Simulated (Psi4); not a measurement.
# P4 (SMILES P12P3P1P23) at B2PLYP/cc-pVQZ (density fitting, density fitting for correlation, sweep point 3)

What is the vertical ionisation energy of P4 at B2PLYP/cc-pVQZ (density fitting, density fitting for correlation, sweep point 3)? Input form: a Python script.

The calculation is run with Psi4 1.11.

## Step 1: The molecule

The species is P4 (4 atoms), meant as a singlet with charge 0. As SMILES, `P12P3P1P23`. Geometry: relaxed at PBE0-D4/def2-TZVP.

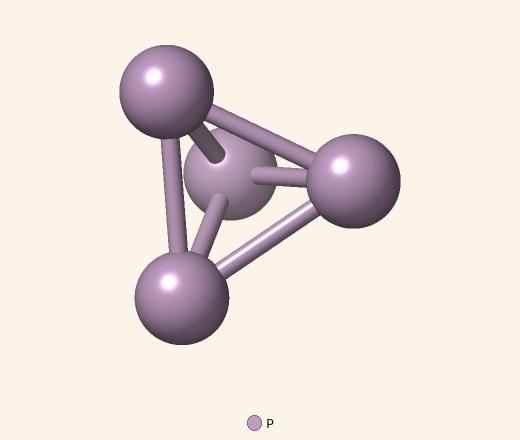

The structure, seen from a chosen angle (phosphorus pink).

## Step 2: A single-point energy at B2PLYP/cc-pVQZ (density fitting, density fitting for correlation, sweep point 3)

calc.py reads:

```python
import psi4

psi4.set_memory('1600 MB')
psi4.set_num_threads(1)
psi4.core.set_output_file('run.log', False)

mol = psi4.geometry("""
P     -0.724800    -0.100000     1.119400
P      1.294900     0.109800     0.315700
P     -0.185000    -1.091700    -0.749800
P     -0.385100     1.081900    -0.685200
symmetry c1
""")

psi4.set_options({
    'basis': 'cc-pVQZ',
    'puream': True,
    'scf_type': 'df',
    'dft_radial_points': 99,
    'dft_spherical_points': 590,
    'num_frozen_docc': 20,
})

energy_value = psi4.energy('B2PLYP')
print(f'total energy {energy_value:.8f} hartree = {energy_value * 27.211386:.5f} eV')
for k, v in sorted(psi4.core.scalar_variables().items()):
    print(f'{k:45s} {v:18.10f}')
```

Launch:

```sh
$ python calc.py
```

run.log:

```text
[...]
  Running in c1 symmetry.
[...]
  Nuclear repulsion =  327.132424195368571
[...]
  Multiplicity = 1
[...]
  Nalpha       = 30
  Nbeta        = 30
[...]
    Number of basis functions: 236
[...]
   @DF-RKS iter   1: -1364.79396249883098    1.74202e-01   1.58327e-03 ADIIS/DIIS
[...]
   @DF-RKS iter   7: -1364.85100062340712   -3.60069e-09   2.93839e-07 DIIS
[...]
    Orbital Energies [Eh]
    ---------------------
    Doubly Occupied:
       1A    -78.318672     2A    -78.318662     3A    -78.318662
       4A    -78.318657     5A     -6.968574     6A     -6.968318
       7A     -6.968312     8A     -6.968309     9A     -5.018708
      10A     -5.018156    11A     -5.018152    12A     -5.018150
      13A     -5.017819    14A     -5.017818    15A     -5.017672
      16A     -5.017672    17A     -5.017671    18A     -5.017568
      19A     -5.017566    20A     -5.017563    21A     -0.916315
      22A     -0.616582    23A     -0.616570    24A     -0.616566
      25A     -0.398695    26A     -0.337690    27A     -0.337680
      28A     -0.337674    29A     -0.306293    30A     -0.306290
[...]
  @DF-RKS Final Energy: -1364.85100062340712
   => Energetics <=
    Nuclear Repulsion Energy =            327.1324241953685714
    One-Electron Energy =               -2539.9976274324521910
    Two-Electron Energy =                 892.3654449505431785
    DFT Exchange-Correlation Energy =     -44.3512423368666049
    Empirical Dispersion Energy =           0.0000000000000000
    VV10 Nonlocal Energy =                  0.0000000000000000
    Total Energy =                      -1364.8510006234071170
[...]
 Multipole Moments:
 ------------------------------------------------------------------------------------
     Multipole            Electronic (a.u.)      Nuclear  (a.u.)        Total (a.u.)
 ------------------------------------------------------------------------------------
 L = 1.  Multiply by 2.5417464519 to convert [e a0] to [Debye]
 Dipole X            :         -0.0000817           -0.0000000           -0.0000817
 Dipole Y            :         -0.0000405           -0.0000000           -0.0000405
 Dipole Z            :         -0.0000377            0.0000000           -0.0000377
 Magnitude           :                                                    0.0000987
[...]
```

The script printed:

```text
total energy -1365.06640853 hartree = -37145.34896 eV
B2PLYP DOUBLE-HYBRID CORRECTION ENERGY             -0.2154079062
B2PLYP TOTAL ENERGY                             -1365.0664085296
CURRENT ENERGY                                  -1365.0664085296
CURRENT REFERENCE ENERGY                        -1364.8510006234
DD SOLVATION ENERGY                                 0.0000000000
DFT FUNCTIONAL TOTAL ENERGY                     -1364.8510006234
DFT TOTAL ENERGY                                -1365.0664085296
DFT VV10 ENERGY                                     0.0000000000
DFT XC ENERGY                                     -44.3512423369
DOUBLE-HYBRID CORRECTION ENERGY                    -0.2154079062
GRID ELECTRONS ALPHA                               30.0000001727
GRID ELECTRONS BETA                                30.0000001727
GRID ELECTRONS TOTAL                               60.0000003454
NUCLEAR REPULSION ENERGY                          327.1324241954
ONE-ELECTRON ENERGY                             -2539.9976274325
PCM POLARIZATION ENERGY                             0.0000000000
PE ENERGY                                           0.0000000000
SCF ITERATION ENERGY                            -1364.8510006234
SCF ITERATIONS                                      7.0000000000
SCF TOTAL ENERGY                                -1364.8510006234
TWO-ELECTRON ENERGY                               892.3654449505
XC GRID RADIAL POINTS                              99.0000000000
XC GRID SPHERICAL POINTS                          590.0000000000
XC GRID TOTAL POINTS                           218630.0000000000
```

Run time: 25 s. Hardware: 1 thread of Intel Xeon 6975P-C (Granite Rapids), shared host; peak memory 1.2 GiB.

## Step 3: The doublet cation at the same level

calc.py reads:

```python
import psi4

psi4.set_memory(1600000000)
psi4.set_num_threads(1)
psi4.set_output_file('run.log', False)

m = psi4.geometry("""
1 2
P     -0.724800    -0.100000     1.119400
P      1.294900     0.109800     0.315700
P     -0.185000    -1.091700    -0.749800
P     -0.385100     1.081900    -0.685200
symmetry c1
""")

psi4.set_options({
    'basis': 'cc-pVQZ',
    'reference': 'uks',
    'puream': True,
    'scf_type': 'df',
    'dft_radial_points': 99,
    'dft_spherical_points': 590,
    'num_frozen_docc': 20,
    'maxiter': 100,
})

result = psi4.energy('b2plyp', molecule=m)
print(f'b2plyp energy: {result:.10f} Eh')
```

Launch:

```sh
$ python calc.py
```

run.log:

```text
[...]
  Running in c1 symmetry.
[...]
  Nuclear repulsion =  327.132424195368571
[...]
  Multiplicity = 2
[...]
  Nalpha       = 30
  Nbeta        = 29
[...]
    Number of basis functions: 236
[...]
   @DF-UKS iter   1: -1364.48969452658071    4.78470e-01   1.12712e-03 ADIIS/DIIS
[...]
   @DF-UKS iter   9: -1364.51044035553264   -4.26709e-07   6.05723e-07 DIIS
[...]
   @S^2 Observed:                7.627491912E-01
[...]
    Orbital Energies [Eh]
    ---------------------
    Alpha Occupied:
       1A    -78.556960     2A    -78.556951     3A    -78.556941
       4A    -78.556935     5A     -7.205520     6A     -7.205258
       7A     -7.205251     8A     -7.205242     9A     -5.258351
      10A     -5.258315    11A     -5.258185    12A     -5.258116
      13A     -5.253992    14A     -5.253380    15A     -5.253366
      16A     -5.253316    17A     -5.252945    18A     -5.252829
      19A     -5.252757    20A     -5.252691    21A     -1.156198
      22A     -0.862814    23A     -0.849959    24A     -0.844092
      25A     -0.615999    26A     -0.562556    27A     -0.561315
      28A     -0.559936    29A     -0.553754    30A     -0.528591
    Alpha Virtual:
[...]
  @DF-UKS Final Energy: -1364.51044035553264
   => Energetics <=
    Nuclear Repulsion Energy =            327.1324241953685714
    One-Electron Energy =               -2526.0456224638419371
    Two-Electron Energy =                 878.6204264468026395
    DFT Exchange-Correlation Energy =     -44.2176685338618540
    Empirical Dispersion Energy =           0.0000000000000000
    VV10 Nonlocal Energy =                  0.0000000000000000
    Total Energy =                      -1364.5104403555326371
[...]
 Multipole Moments:
 ------------------------------------------------------------------------------------
     Multipole            Electronic (a.u.)      Nuclear  (a.u.)        Total (a.u.)
 ------------------------------------------------------------------------------------
 L = 1.  Multiply by 2.5417464519 to convert [e a0] to [Debye]
 Dipole X            :          0.0000927           -0.0000000            0.0000927
 Dipole Y            :         -0.0000323           -0.0000000           -0.0000323
 Dipole Z            :          0.0001716            0.0000000            0.0001716
 Magnitude           :                                                    0.0001977
[...]
```

On the terminal:

```text
b2plyp energy: -1364.7141309620 Eh
```

It took 40 s on 1 thread of Intel Xeon 6975P-C (Granite Rapids), shared host; peak memory 1.2 GiB.

## Step 4: Results

Level: B2PLYP/cc-pVQZ (density fitting, density fitting for correlation, sweep point 3), 20 core orbitals frozen.

```
                                                                quantity           value
                                                singlet P4: total energy  -1365.06641 Eh
                           singlet P4: HOMO energy (SCF part's orbitals)        -8.33 eV
                           singlet P4: LUMO energy (SCF part's orbitals)         0.47 eV
                         singlet P4: HOMO–LUMO gap (SCF part's orbitals)         8.80 eV
                                            doublet cation: total energy  -1364.71413 Eh
doublet cation: HOMO energy (SCF part's orbitals) (highest over α and β)       -14.18 eV
 doublet cation: LUMO energy (SCF part's orbitals) (lowest over α and β)       -10.22 eV
                                                    doublet cation: ⟨S²⟩           0.763
                      vertical ionisation energy (to the doublet cation)        9.586 eV
```

What this shows: Removing an electron at fixed nuclei costs 9.59 eV (221 kcal/mol). The negative HOMO energy of the first species, 8.33 eV, lies 1.25 eV below that difference.
